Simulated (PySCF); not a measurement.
C4H9NSi: excited-state calculation

- system: C4H9NSi
- method: TDA WP04/6-31++G**, vertical, gas phase, core orbitals frozen in the response (PySCF 2.14.0)

Some settings of this run were made unusual or wrong on purpose. The geometry comes from this level: GFN2-xTB.

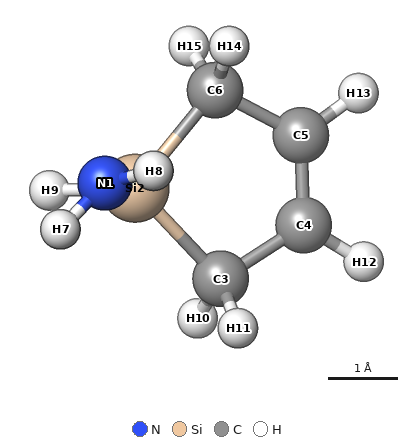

The structure (ball-and-stick view, seen at a tilt; atoms are numbered from 1 in the order of the input). Bond lengths as drawn: C–C 1.32 to 1.50 Å, C–H 1.08 to 1.09 Å, C–Si 1.90 to 1.92 Å, H–N 1.01 Å, H–Si 1.46 Å and N–Si 1.73 Å.

The input:
```
{"job": {"kind": "uv", "xc": "WP04", "basis": "6-31++G**", "nstates": 12, "ntriplets": 2, "tda": true, "scf": {"aux": "cc-pvdz-ri", "conv": 1e-15, "max_cycle": 71}}, "charge": 0, "multiplicity": 1}
N      2.337960     0.142278    -0.127444
Si     0.833264    -0.162814     0.663194
C     -0.405199    -1.384813    -0.138712
C     -1.549248    -0.515376    -0.571162
C     -1.509115     0.777850    -0.299637
C     -0.321740     1.332930     0.426592
H      3.069104    -0.545890    -0.057963
H      2.329437     0.538692    -1.054101
H      1.174097    -0.499537     2.046620
H     -0.768346    -2.150491     0.548950
H     -0.001477    -1.921936    -1.000395
H     -2.376835    -0.973605    -1.095835
H     -2.303816     1.454463    -0.584476
H      0.127640     2.143092    -0.149644
H     -0.640140     1.773147     1.372102
```

The first line tells a small driver script what to run in PySCF; the rest is the geometry in Å.

Run on 1 CPU thread, shared host.

Command:
```bash
OMP_NUM_THREADS=1 python <driver script> task.json out
```

What the program printed:
```
final grid: 116104 points
cycle   1  E = -510.4881194141  dE =  6.147e-01  |g| = 8.571e-01  |ddm| = 5.433e+00
cycle   2  E = -510.3043890894  dE =  1.837e-01  |g| = 1.197e+00  |ddm| = 6.167e+00
cycle   3  E = -510.6706112433  dE = -3.662e-01  |g| = 9.914e-02  |ddm| = 4.759e+00
cycle   4  E = -510.6724698509  dE = -1.859e-03  |g| = 5.172e-02  |ddm| = 3.453e-01
cycle   5  E = -510.6731215770  dE = -6.517e-04  |g| = 1.209e-02  |ddm| = 1.178e-01
cycle   6  E = -510.6731524725  dE = -3.090e-05  |g| = 5.420e-03  |ddm| = 4.043e-02
cycle   7  E = -510.6731600670  dE = -7.595e-06  |g| = 1.322e-03  |ddm| = 1.138e-02
cycle   8  E = -510.6731605164  dE = -4.493e-07  |g| = 2.371e-04  |ddm| = 3.654e-03
cycle   9  E = -510.6731605326  dE = -1.624e-08  |g| = 3.406e-05  |ddm| = 1.083e-03
cycle  10  E = -510.6731605329  dE = -2.965e-10  |g| = 1.303e-05  |ddm| = 1.678e-04
cycle  11  E = -510.6731605330  dE = -3.615e-11  |g| = 5.012e-06  |ddm| = 5.202e-05
cycle  12  E = -510.6731605330  dE = -6.935e-12  |g| = 6.119e-07  |ddm| = 1.497e-05
cycle  13  E = -510.6731605330  dE =  0.000e+00  |g| = 2.335e-07  |ddm| = 4.820e-06
cycle  14  E = -510.6731605330  dE = -1.478e-12  |g| = 1.175e-07  |ddm| = 1.677e-06
cycle  15  E = -510.6731605330  dE =  9.095e-13  |g| = 4.574e-08  |ddm| = 3.496e-07
cycle  16  E = -510.6731605330  dE = -1.137e-12  |g| = 1.913e-08  |ddm| = 6.123e-08
cycle  17  E = -510.6731605330  dE =  0.000e+00  |g| = 1.607e-08  |ddm| = 7.377e-08
converged SCF energy = -510.6731605330

Static polarisability (au): isotropic 70.970, principal 58.086 76.639 78.184

Singlet excitations
state   eV       nm        f      main configurations
  1   6.3508    195.2   0.00449   H->L+1 0.55, H-1->L 0.35
  2   6.3545    195.1   0.00497   H-1->L 0.61, H->L+1 0.24, H-1->L+1 0.12
  3   6.3767    194.4   0.02133   H-1->L+1 0.80, H->L+1 0.13
  4   6.5836    188.3   0.00523   H->L+2 0.92
  5   6.8776    180.3   0.00531   H-1->L+2 0.96
  6   7.0784    175.2   0.00334   H->L+3 0.97
  7   7.1698    172.9   0.01223   H->L+4 0.98
  8   7.2792    170.3   0.00862   H-1->L+3 0.56, H-1->L+4 0.41
  9   7.3521    168.6   0.01114   H-1->L+4 0.54, H-1->L+3 0.40
 10   7.3969    167.6   0.00891   H->L+5 0.97
 11   7.5425    164.4   0.07376   H->L+6 0.68, H->L 0.20
 12   7.5938    163.3   0.00606   H-2->L 0.86, H->L+6 0.10

Triplet excitations (Tamm-Dancoff, eV): 4.4174 6.1133
```

Outcome:

- outcome: converged
- total energy: −510.673161 hartree
- HOMO: −7.92 eV
- LUMO: −1.20 eV
- dipole moment: 1.09 D
- mean polarisability: 70.97 a.u.
- lowest singlet excitation: 6.35 eV
- wall time: 21 s
- peak memory: 0.7 GiB

Some settings of this run were drawn to be unusual or wrong. It converged; results that depend on the unusual settings are not reference values.

Hardware used: one thread of Arm Neoverse V1. The machine was shared with other jobs.
